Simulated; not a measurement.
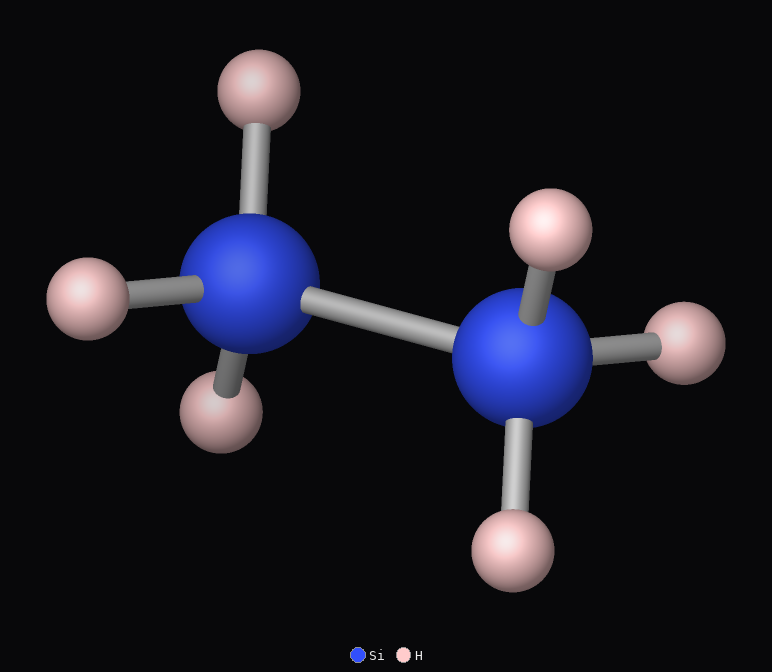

Ball-and-stick drawing of a structure. Every bond is drawn as one stick, whatever its order.

The computed structure is the end point of a PBE0-D4/def2-TZVP optimisation.

What does the picture show?

Formula Si₂H₆. This geometry has D3d symmetry. Coordination: 2 Si tetrahedral.

Timing: the PBE0-D4/def2-TZVP relaxation behind this (8 atoms in its input) took 2.3 s of wall time on 8 threads of Arm Neoverse V1. The host was shared, and the program was a development build.
